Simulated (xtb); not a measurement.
# C$_{2}$H$_{2}$ClGa: calculation of the molecule and its ions

The run: calculation of the molecule and its ions of C$_{2}$H$_{2}$ClGa, SMILES C#[C][GaH][Cl]. Method and program: GFN2-xTB, GBSA solvent toluene (xtb 6.7.1).

The geometry comes from this level: PBE0-D4/def2-TZVP.

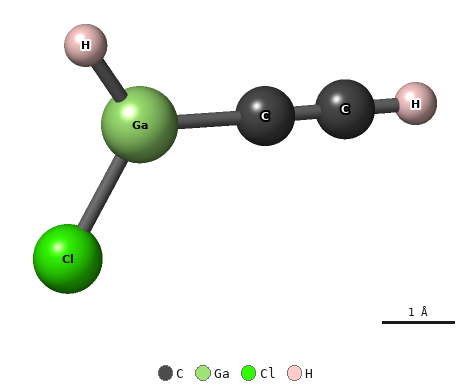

*The structure as given in the input (ball-and-stick view, seen at a tilt). Sticks mark near contacts.*

**The input (geom.xyz)**
```
6
start
C      0.57780000     1.05790000    -1.45450000
C      0.24700000     0.41250000    -0.48870000
Ga    -0.25290000    -0.58720000     1.04800000
Cl    -1.74540000    -2.08560000     0.72410000
H      0.86710000     1.62570000    -2.30990000
H      0.30650000    -0.42330000     2.48110000
```

Machine: 1 thread of Arm Neoverse V2, 24 GiB of memory available, shared host.

Run as:
```bash
xtb geom.xyz --gbsa toluene --gfn 2 --json --vomega | tee xtb.out
```

**Log**
```
* xtb version 6.7.1
   ID    Z sym.   atoms
    1    6 C      1, 2
    2   31 Ga     3
    3   17 Cl     4
    4    1 H      5, 6

           -------------------------------------------------
          |                Calculation Setup                |
           -------------------------------------------------

          program call               : xtb geom.xyz --gbsa toluene --gfn 2 --json --vomega
          coordinate file            : geom.xyz
          omp threads                :                     1

           -------------------------------------------------
          |                 G F N 2 - x T B                 |
           -------------------------------------------------

      * Hamiltonian:
        H0-scaling (s, p, d)           1.850000    2.230000    2.230000
        zeta-weighting                 0.500000
      * Dispersion:
        s8                             2.700000
        a1                             0.520000
        a2                             5.000000
        s9                             5.000000
      * Repulsion:
        kExp                           1.500000    1.000000
        rExp                           1.000000
      * Coulomb:
        alpha                          2.000000
        third order                    shell-resolved
        anisotropic                    true
        a3                             3.000000
        a5                             4.000000
        cn-shift                       1.200000
        cn-exp                         4.000000
        max-rad                        5.000000

      * Solvation model:               GBSA
        Solvent                        toluene
        Parameter file                 internal GFN2-xTB/GBSA
        Dielectric constant                7.0000E+00
        Reference state                gsolv [1 M gas/solution]
        Free energy shift                  4.5239E-03 Eh       2.8388E+00 kcal/mol
        Temperature                        2.9815E+02 K
        Density                            8.6700E-01 kg/L
        Solvent mass                       9.2140E+01 g/mol
        Interaction kernel             Still
        Born radius scaling (c1)           1.5686E+00
        Born radii integrator          GBOBC
        Born offset                        0.0000E+00 a0       0.0000E+00 AA
        H-bond correction              false
        Ion screening                  false
        Surface tension                    1.0000E-05 Eh       1.5569E+01 dyn/cm
        Grid points                               230 per atom

          ...................................................
          :                      SETUP                      :
          :.................................................:
          :  # basis functions                  30          :
          :  # atomic orbitals                  28          :
          :  # shells                           12          :
          :  # electrons                        20          :
          :  max. iterations                   250          :
          :  Hamiltonian                  GFN2-xTB          :
          :  restarted?                      false          :
          :  GBSA solvation                   true          :
          :  PC potential                    false          :
          :  electronic temp.          300.0000000     K    :
          :  accuracy                    1.0000000          :
          :  -> integral cutoff          0.2500000E+02      :
          :  -> integral neglect         0.1000000E-07      :
          :  -> SCF convergence          0.1000000E-05 Eh   :
          :  -> wf. convergence          0.1000000E-03 e    :
          :  Broyden damping             0.4000000          :
          :  net charge                          0          :
          :  unpaired electrons                  0          :
          ...................................................

 iter      E             dE          RMSdq      gap      omega  full diag
   1    -11.1432096 -0.111432E+02  0.209E+01    4.81       0.0  T
   2    -11.1617189 -0.185093E-01  0.117E+01    5.14       1.0  T
   3    -11.1136938  0.480250E-01  0.365E+00    4.98       1.0  T
   4    -11.1434014 -0.297076E-01  0.207E+00    5.10       1.0  T
   5    -11.1667420 -0.233406E-01  0.338E-01    5.13       1.0  T
   6    -11.1667825 -0.404984E-04  0.894E-02    5.11       1.0  T
   7    -11.1667859 -0.338979E-05  0.891E-02    5.11       1.0  T
   8    -11.1667947 -0.873284E-05  0.178E-02    5.12       2.3  T
   9    -11.1667951 -0.436636E-06  0.933E-03    5.12       4.4  T
  10    -11.1667952 -0.154463E-06  0.674E-03    5.12       6.1  T
  11    -11.1667953 -0.511469E-07  0.163E-03    5.12      25.0  T
  12    -11.1667953 -0.199988E-08  0.613E-04    5.12      66.6  T
  13    -11.1667953 -0.293692E-09  0.278E-04    5.12     146.6  T

   *** convergence criteria satisfied after 13 iterations ***

         #    Occupation            Energy/Eh            Energy/eV
      -------------------------------------------------------------
         1        2.0000           -1.0636502             -28.9434
       ...           ...                  ...                  ...
         4        2.0000           -0.5290588             -14.3964
         5        2.0000           -0.4552049             -12.3868
         6        2.0000           -0.4508690             -12.2688
         7        2.0000           -0.4488180             -12.2130
         8        2.0000           -0.4466753             -12.1547
         9        2.0000           -0.4420397             -12.0285
        10        2.0000           -0.4382040             -11.9241 (HOMO)
        11                         -0.2500261              -6.8036 (LUMO)
        12                         -0.2332062              -6.3459
        13                         -0.2126929              -5.7877
        14                         -0.1465546              -3.9880
        15                         -0.0557513              -1.5171
       ...                                ...                  ...
        28                          1.2785180              34.7902
      -------------------------------------------------------------
                  HL-Gap            0.1881779 Eh            5.1206 eV
             Fermi-level           -0.3441150 Eh           -9.3638 eV

 SCC (total)                   0 d,  0 h,  0 min,  0.003 sec
 SCC setup                      ...        0 min,  0.000 sec (  3.627%)
 Dispersion                     ...        0 min,  0.000 sec (  0.775%)
 classical contributions        ...        0 min,  0.000 sec (  0.115%)
 integral evaluation            ...        0 min,  0.000 sec ( 13.345%)
 iterations                     ...        0 min,  0.002 sec ( 60.079%)
 molecular gradient             ...        0 min,  0.001 sec ( 20.615%)
 printout                       ...        0 min,  0.000 sec (  1.176%)

         :::::::::::::::::::::::::::::::::::::::::::::::::::::
         ::                     SUMMARY                     ::
         :::::::::::::::::::::::::::::::::::::::::::::::::::::
         :: total energy             -11.021850016806 Eh    ::
         :: w/o Gsasa/hb/shift       -11.014451386665 Eh    ::
         :: gradient norm              0.034832997793 Eh/a0 ::
         :: HOMO-LUMO gap              5.120581703842 eV    ::
         ::.................................................::
         :: SCC energy               -11.166794678187 Eh    ::
         :: -> isotropic ES            0.018842422296 Eh    ::
         :: -> anisotropic ES         -0.000493957406 Eh    ::
         :: -> anisotropic XC          0.007399146377 Eh    ::
         :: -> dispersion             -0.003399394778 Eh    ::
         :: -> Gsolv                  -0.008560832175 Eh    ::
         ::    -> Gelec               -0.001162202034 Eh    ::
         ::    -> Gsasa               -0.011922510012 Eh    ::
         ::    -> Ghb                  0.000000000000 Eh    ::
         ::    -> Gshift               0.004523879872 Eh    ::
         :: repulsion energy           0.144944661381 Eh    ::
         :: add. restraining           0.000000000000 Eh    ::
         :: total charge              -0.000000000000 e     ::
         :::::::::::::::::::::::::::::::::::::::::::::::::::::

           -------------------------------------------------
          |        vertical delta SCC IP calculation        |
           -------------------------------------------------

 iter      E             dE          RMSdq      gap      omega  full diag
   1    -10.6776362 -0.106776E+02  0.374E+00    5.12       0.0  T
   2    -10.6693592  0.827700E-02  0.420E+00    5.16       1.0  T
   3    -10.6864819 -0.171227E-01  0.335E+00    5.21       1.0  T
   4    -10.6455141  0.409678E-01  0.385E+00    5.13       1.0  T
   5    -10.6729499 -0.274358E-01  0.201E+00    5.22       1.0  T
   6    -10.6871617 -0.142118E-01  0.139E+00    5.29       1.0  T
   7    -10.6895383 -0.237667E-02  0.691E-01    5.29       1.0  T
   8    -10.6899753 -0.436997E-03  0.364E-01    5.29       1.0  T
   9    -10.6893752  0.600091E-03  0.665E-01    5.30       1.0  T
  10    -10.6900070 -0.631805E-03  0.301E-01    5.30       1.0  T
  11    -10.6898618  0.145258E-03  0.365E-01    5.30       1.0  T
  12    -10.6901903 -0.328545E-03  0.179E-01    5.30       1.0  T
  13    -10.6902105 -0.201658E-04  0.124E-01    5.30       1.0  T
  14    -10.6902330 -0.224599E-04  0.224E-02    5.30       1.8  T
  15    -10.6902329  0.806934E-07  0.176E-02    5.30       2.3  T
  16    -10.6902329 -0.586616E-07  0.111E-02    5.30       3.7  T
  17    -10.6902332 -0.239877E-06  0.171E-03    5.30      23.8  T
  18    -10.6902332 -0.447445E-08  0.562E-04    5.30      72.7  T
  19    -10.6902332 -0.378941E-09  0.288E-04    5.30     141.6  T
     SCC iter.                  ...        0 min,  0.002 sec
     gradient                   ...        0 min,  0.001 sec
------------------------------------------------------------------------
empirical IP shift (eV):    4.8455
delta SCC IP (eV):    8.1224
------------------------------------------------------------------------
           -------------------------------------------------
          |        vertical delta SCC EA calculation        |
           -------------------------------------------------

 iter      E             dE          RMSdq      gap      omega  full diag
   1    -11.3405237 -0.113405E+02  0.124E+01    0.43       0.0  T
   2    -11.3557061 -0.151823E-01  0.885E+00    0.19       1.0  T
   3    -11.1587878  0.196918E+00  0.664E+00    0.71       1.0  T
   4    -11.3760963 -0.217309E+00  0.157E+00    0.25       1.0  T
   5    -11.3798190 -0.372275E-02  0.110E+00    0.29       1.0  T
   6    -11.3802964 -0.477321E-03  0.687E-01    0.30       1.0  T
   7    -11.3811659 -0.869523E-03  0.253E-01    0.32       1.0  T
   8    -11.3813418 -0.175938E-03  0.907E-02    0.34       1.0  T
   9    -11.3813607 -0.188859E-04  0.521E-02    0.33       1.0  T
  10    -11.3813626 -0.184219E-05  0.216E-02    0.34       1.9  T
  11    -11.3813626 -0.187719E-07  0.473E-03    0.34       8.6  T
  12    -11.3813626  0.818087E-09  0.245E-03    0.34      16.7  T
  13    -11.3813626 -0.339388E-08  0.128E-04    0.34     318.6  T
  14    -11.3813626 -0.146514E-10  0.788E-05    0.34     518.0  T
     SCC iter.                  ...        0 min,  0.002 sec
     gradient                   ...        0 min,  0.001 sec
------------------------------------------------------------------------
empirical EA shift (eV):    4.8455
delta SCC EA (eV):    0.9932
------------------------------------------------------------------------

------------------------------------------------------------------------
Calculation of global electrophilicity index (IP+EA)²/(8·(IP-EA))
Global electrophilicity index (eV):    1.4569
------------------------------------------------------------------------
           -------------------------------------------------
          |                Property Printout                |
           -------------------------------------------------

    * Orbital Energies and Occupations

         #    Occupation            Energy/Eh            Energy/eV
      -------------------------------------------------------------
         1        2.0000           -1.0165326             -27.6613
         2        2.0000           -0.5609815             -15.2651
         3        2.0000           -0.4916968             -13.3798
         4        2.0000           -0.4638574             -12.6222
         5        2.0000           -0.3926336             -10.6841
         6        2.0000           -0.3919166             -10.6646
         7        2.0000           -0.3889599             -10.5841
         8        2.0000           -0.3762103             -10.2372
         9        2.0000           -0.3731958             -10.1552
        10        2.0000           -0.3722749             -10.1301
        11        0.9985           -0.1792522              -4.8777 (HOMO)
        12        0.0015           -0.1668516              -4.5403 (LUMO)
        13                         -0.1438346              -3.9139
        14                         -0.0810277              -2.2049
        15                          0.0123859               0.3370
        16                          0.0563787               1.5341
        17                          0.0738942               2.0108
        18                          0.0828692               2.2550
        19                          0.0833138               2.2671
        20                          0.0987519               2.6872
        21                          0.0994494               2.7062
        22                          0.1324951               3.6054
       ...                                ...                  ...
        28                          1.3451432              36.6032
      -------------------------------------------------------------
                  HL-Gap            0.0124007 Eh            0.3374 eV
             Fermi-level           -0.2244077 Eh           -6.1064 eV

     #   Z          covCN         q      C6AA      α(0)
     1   6          1.912    -0.111    34.194     9.444
     2   6          1.852    -0.128    34.741     9.521
     3  31          2.572    -0.165   223.167    33.501
     4  17          0.791    -0.353   110.408    16.074
     5   1          0.927     0.027     2.634     2.538
     6   1          0.906    -0.270    17.974     6.632

 Mol. C6AA /au·bohr⁶  :       1814.950612
 Mol. C8AA /au·bohr⁸  :      93761.063556
 Mol. α(0) /au        :         77.710223

Wiberg/Mayer (AO) data.
largest (>0.10) Wiberg bond orders for each atom

 ---------------------------------------------------------------------------
     #   Z sym  total        # sym  WBO       # sym  WBO       # sym  WBO
 ---------------------------------------------------------------------------
     1   6      3.969 --     2      2.840     5      0.957     3      0.155
     2   6      3.831 --     1      2.840     3      0.906
     3  31      3.036 --     4      1.118     2      0.906     6      0.832
                             1      0.155
     4  17      1.187 --     3      1.118
     5   1      0.998 --     1      0.957
     6   1      0.909 --     3      0.832
 ---------------------------------------------------------------------------

Topologies differ in total number of bonds
Writing topology from bond orders to xtbtopo.mol

molecular dipole:
                 x           y           z       tot (Debye)
 q only:        0.948       1.549      -1.767
   full:        1.408       2.031      -1.741       7.684
molecular quadrupole (traceless):
                xx          xy          yy          xz          yz          zz
 q only:        2.850      -7.054      -0.257       1.820       5.434      -2.593
  q+dip:        0.012      -9.783      -2.367       0.759       2.806       2.355
   full:        1.108     -10.146      -2.026       1.527       4.430       0.918

           -------------------------------------------------
          | TOTAL ENERGY              -11.236417298688 Eh   |
          | GRADIENT NORM               0.088290169028 Eh/α |
          | HOMO-LUMO GAP               0.337439010710 eV   |
           -------------------------------------------------

------------------------------------------------------------------------
------------------------------------------------------------------------
 total:
 *  cpu-time:     0 d,  0 h,  0 min,  0.015 sec
 * ratio c/w:     1.000 speedup
 SCF:
 *  cpu-time:     0 d,  0 h,  0 min,  0.010 sec
 * ratio c/w:     1.000 speedup
```

**Key numbers**

```json
{"quantity": "outcome", "value": "converged"}
{"quantity": "electrons treated", "value": "20"}
{"quantity": "total energy", "value": "−11.021850 hartree"}
{"quantity": "dispersion energy", "value": "−0.003399 hartree"}
{"quantity": "solvation energy", "value": "−0.008561 hartree"}
{"quantity": "basis functions", "value": "30"}
{"quantity": "peak memory", "value": "0.078 GiB"}
```
